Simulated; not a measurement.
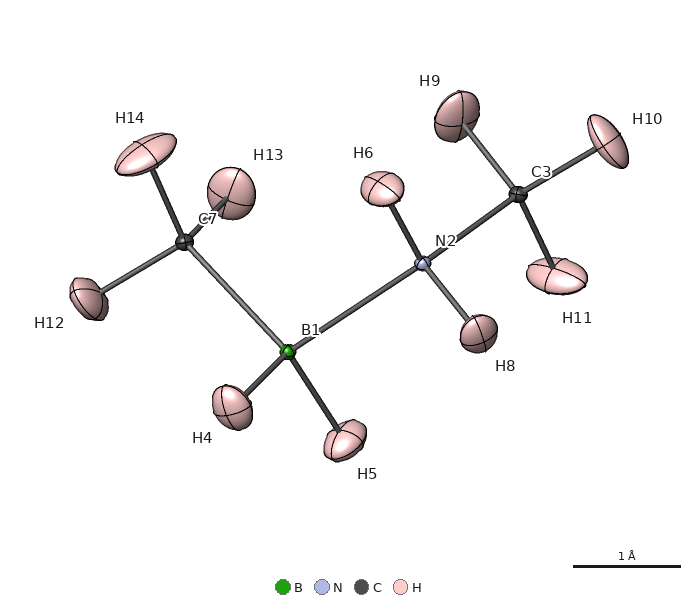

Displacement ellipsoids at the 50 % level, from the internal vibrations of the free molecule (harmonic, no overall translation or rotation; no half-axis is drawn under 0.075 Å). Vibrations computed with RKS PBE0-D4/def2-TZVP. Temperature: 0 K (zero-point motion alone).

Which atom has the largest mean-square displacement?

H14, with U_eq = 0.0233 Å².

Does H11 move more along its bond or across it?

Across it: the root-mean-square amplitude is 0.077 Å along the bond and up to 0.218 Å across, since bending and torsion are softer than stretching.

Give the displacement parameters, one line for each set of equivalent atoms.

```tsv
atom	U_eq (Å²)	rms amplitudes (Å)
B1	0.0018	0.036, 0.042, 0.048
N2	0.0014	0.030, 0.036, 0.044
C3	0.0017	0.026, 0.036, 0.056
H4	0.0160	0.091, 0.127, 0.154
H5	0.0168	0.089, 0.130, 0.161
H6	0.0152	0.075, 0.119, 0.161
C7	0.0016	0.027, 0.035, 0.054
H8	0.0143	0.077, 0.120, 0.150
H9	0.0226	0.080, 0.143, 0.202
H10	0.0189	0.084, 0.121, 0.187
H11	0.0232	0.076, 0.127, 0.218
H12	0.0205	0.086, 0.136, 0.189
H13	0.0215	0.080, 0.150, 0.188
H14	0.0233	0.077, 0.141, 0.210
```

Time and hardware: the PBE0-D4/def2-TZVP vibrational analysis behind this (14 atoms in its input) needed 2.3 min (wall time) on 4 threads of Arm Neoverse V1. The command was `dft run in.yaml --threads 4 --pin off --events-out ev --progress --plain --max-ram 9574MiB`. The host was shared, so the time is rough. The program was a development build.
